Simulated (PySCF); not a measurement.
## A study: H$_{2}$S, SMILES `S`

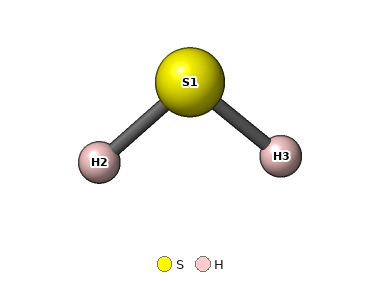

The molecule, with its atoms numbered as below. No frequency check shows the geometry to be a minimum.

Cartesian coordinates (Å):

```
S1       0.0000   -0.1021    0.0000
H2       0.9574    0.8165    0.0000
H3      -0.9574    0.8166    0.0000
```

Part 1: Bonding charge

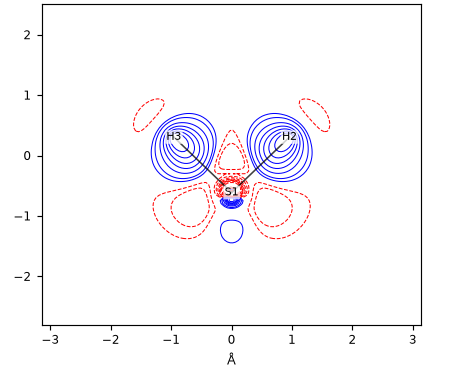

Deformation density (molecule less spherical, spin-averaged free atoms) in the molecular plane; contours at ±0.05 to ±0.8 e/Å³; solid blue lines: gain, dashed red lines: loss.

Method: PBE0/6-311G**; geometry: GFN2-xTB; program: PySCF.

**How much density has each bond in this plane gained at its critical point, relative to the free atoms?**

S1–H2 and S1–H3: +0.41 e/Å³ at the bond critical point (bond length 1.33 Å, Mayer order 1.0). In all, 0.7 electrons gather in the regions of gain relative to the promolecule.

**Where do the Hirshfeld charges lie?**

The highest Hirshfeld charge is on H2 and H3 (+0.05 e), the lowest on S1 (−0.11 e).

Part 2: Bond critical points

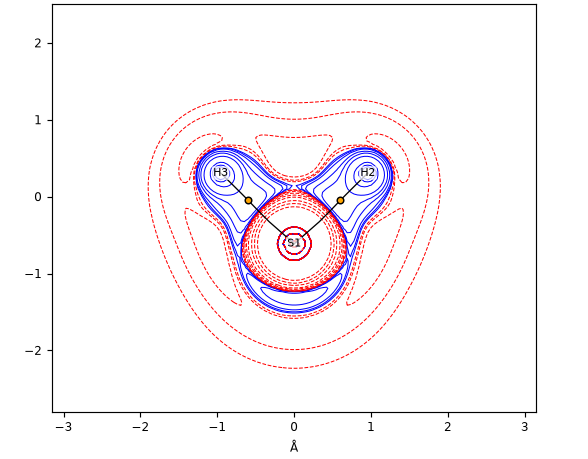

Negative Laplacian of the density (−∇²ρ) in the molecular plane (solid blue lines positive, dashed red lines negative, contours at ±0.02 to ±8 a.u.), with bond paths and bond critical points (dots).

**Sort the bonds in the plane by the sign of ∇²ρ at their critical points.**

Concentrated (∇²ρ < 0): S1–H2 and S1–H3 (−0.68 a.u.). At none is it depleted.

**Where along S1–H2 does the critical point lie?**

0.82 Å from S1 and 0.51 Å from H2.

Part 3: Local ionisation energy

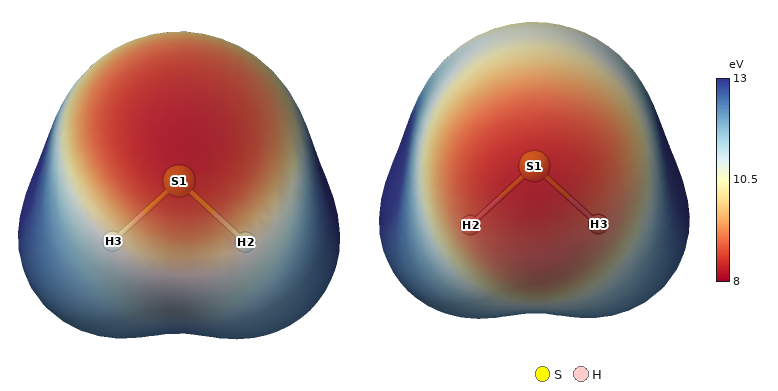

Average local ionisation energy on the surface of electron density 0.001 a.u. (back view left, front view right).

**Where are the most loosely bound electrons on this surface?**

The lowest value is 8.1 eV, 2.3 Å from S1, and at like points elsewhere. For comparison, the highest occupied orbital lies at −7.6 eV.

**What volume does the surface enclose, and what is the dipole moment?**

About 48 Å³; the dipole moment is 1.4 D.

Part 4: Excited states

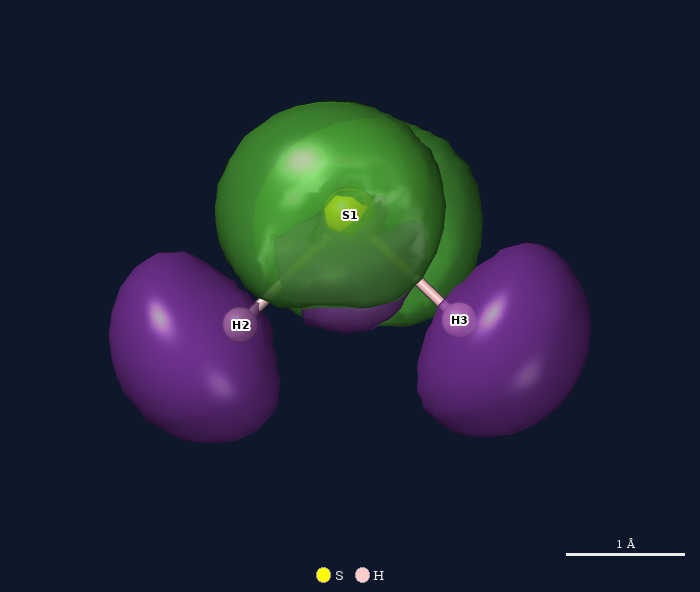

Unrelaxed difference density of S₂ less the ground state (full linear response singlet states), ±0.04 e/Å³; purple: gain, green: loss.

Method: CAM-B3LYP/6-31G*; geometry: GFN2-xTB; program: PySCF. Without diffuse functions Rydberg states are missing, so the states' numbers hold for this basis only.

**How does the charge move on excitation?**

0.73 e is displaced in all, of which about 0.4 e passes between atoms: S1 (0.40 e) loses electrons and H2 and H3 (0.20 e each) gain them. The state: 7.91 eV (157 nm), f = 0.001 (very weak), partly diffuse acceptor orbital, which a basis without diffuse functions describes poorly; the leading pair carries 100 %; hole on S1 (92 %), electron on S1 (51 %) and H2 and H3 (24 % each) (atom shares of so diffuse an orbital are rough); their centroids lie 0.6 Å apart.

Part 5: Localised orbitals

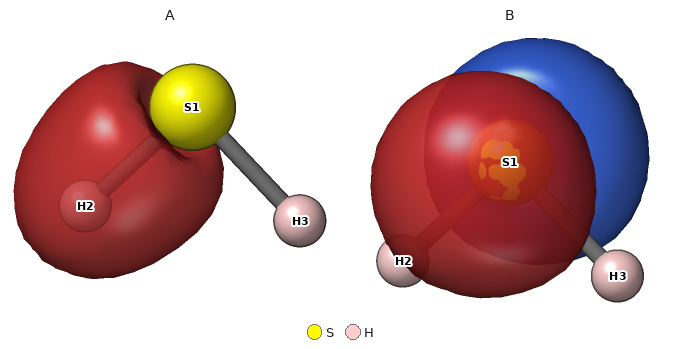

Intrinsic bond orbitals (IBO), occupied; each surface holds about 70 % of the orbital's density. Energies are diagonal elements of the Fock matrix.

Computed with PySCF, LDA (SVWN)/def2-SVPD, geometry: GFN2-xTB.

**Name the orbitals, with their atomic make-up and energies.**

By panel:
- A: σ bond S1–H2 (S1 57 %, H2 43 %; −13.4 eV)
- B: lone pair on S1 (p-type) (S1 100 %; −6.4 eV)

**How do all the valence pairs divide up?**

4 pairs: 2 σ bonds and 2 lone pairs.

The PySCF runs shown took 1.5 s, 3.4 s and 0.96 s on 1 thread of Intel(R) Xeon(R) 6975P-C (Granite Rapids) (shared host).
